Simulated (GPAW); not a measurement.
# Monolayer TaS₂: density minus free atoms

Monolayer TaS₂, with a = 3.343 Å in the plane. Plotted is the density by PBE in GPAW (a 600 eV cutoff and 9 × 9 × 1 k-points) minus the superposed densities of free spherical atoms, in a plane that holds the shortest Ta–S distance. The geometry is the one relaxed with PBE. The run is spin-polarised and started ferromagnetic. Orange marks more electrons than in the free atoms, purple fewer; grey discs hide the 0.65 Å about each nucleus in or near the plane.

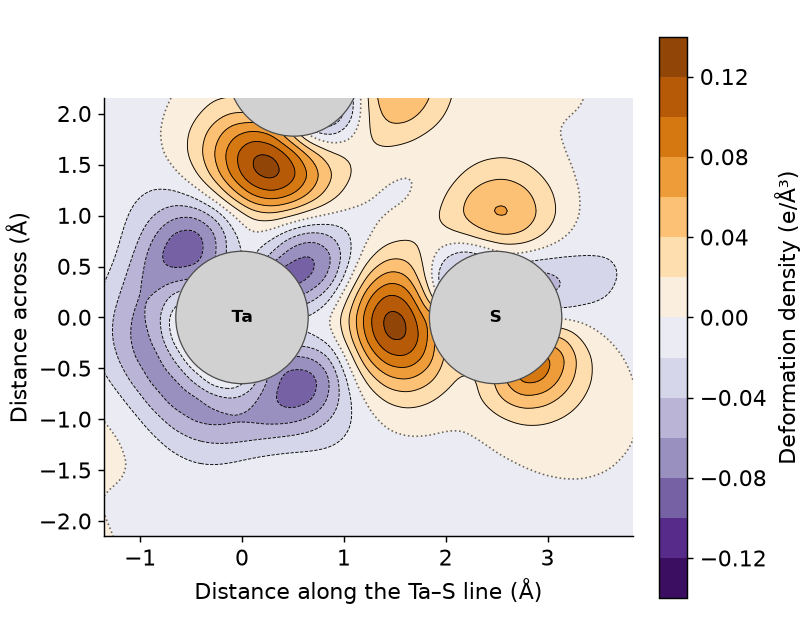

Ta and S are 2.48 Å apart. Along the line between them the deformation density peaks 0.99 Å from S, at 0.136 e/Å³; halfway it is 0.100 e/Å³. This pile-up between the nuclei is the sign of a covalent bond. Summed over the region nearest to each atom, the charges are S −0.15 e and Ta +0.30 e (positive: electrons lost).

Values given without a source come from calculations.

Measured cost: 27 s on 4 MPI ranks of Arm Neoverse N1, shared host (GPAW, SCF and density, PBE, spin-polarised, TaS2, 3 atoms, k-mesh 9×9×1, cutoff 600 eV).
